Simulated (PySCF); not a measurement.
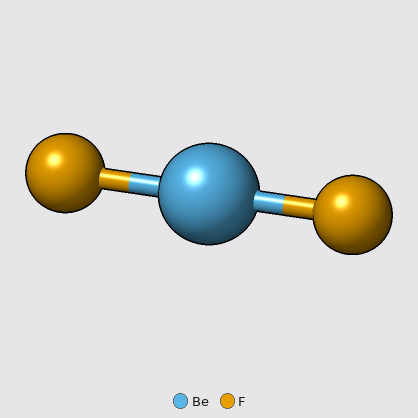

A ball-and-stick model of a molecule.

Computed geometry: B3LYP/def2-TZVP optimisation.

Count the atoms of each element.

Answer. BeF₂, 3 atoms: 1 beryllium and 2 fluorine.

How many bonds of each kind are drawn?

Answer. 2 Be–F. Sticks follow a distance rule.

What is the point group of this geometry?

Answer. D∞h.

More results for the same structure follow; atom numbers are the same in all pictures, views and colours differ.

Electronic properties

Method: RKS-based B3LYP, Be def2-TZVP, F def2-TZVP; non-relativistic; density fitting (PySCF 2.14.0).

What is the LUMO energy (Kohn–Sham orbital)?

Answer. −1.04 eV.

Estimate the mean static polarisability.

Answer. 11.8 bohr³.

What is the ideal-gas entropy at 298 K (rigid rotor, harmonic)?

Answer. 227.1 J/(mol K).

What is the harmonic zero-point energy?

Answer. 17.8 kJ/mol.

Vibrations

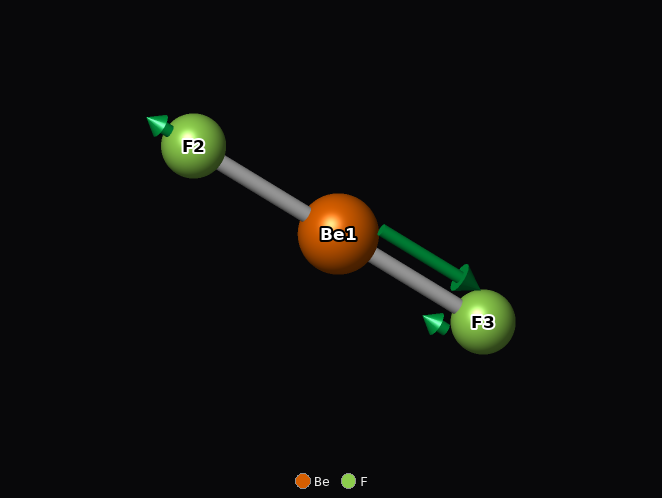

The arrows show one normal mode. Harmonic vibrations computed with RKS-based B3LYP, Be def2-TZVP, F def2-TZVP; non-relativistic; density fitting (PySCF 2.14.0) at a stationary point of the same level.

What kind of motion is it?

Answer. Mostly out-of-phase stretching of 2 Be–F bonds.

At what wavenumber does it lie?

Answer. 1560 cm⁻¹, symmetry σu+ in D∞h, infrared intensity 383 km/mol; it is mode 4 of 4 counted from the lowest.

Charges

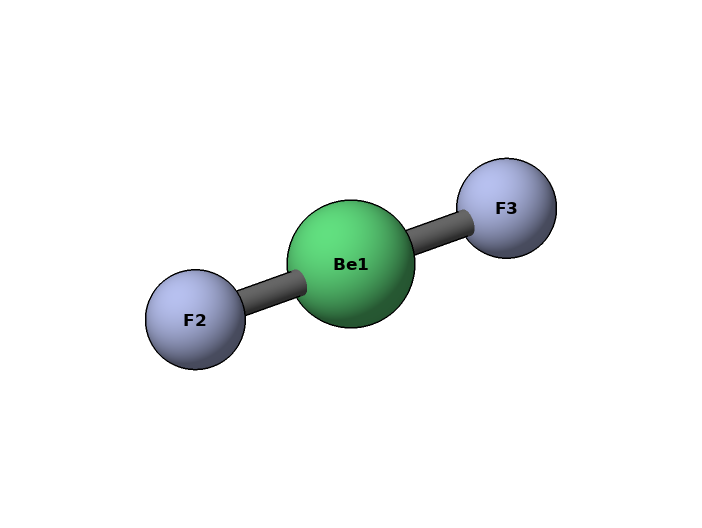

The questions are on atomic polar tensor charges. Properties computed with RKS-based B3LYP, Be def2-TZVP, F def2-TZVP; non-relativistic; density fitting (PySCF 2.14.0).

Give the atomic polar tensor charges atom by atom.

```tsv
atom	value (e)
Be1	1.28
F2	−0.64
F3	−0.64
```

Cost: the PySCF run behind this (3 atoms in its input) took 6.5 s on 2 threads of AMD EPYC 7B13 (Zen 3). The host was shared with other jobs.
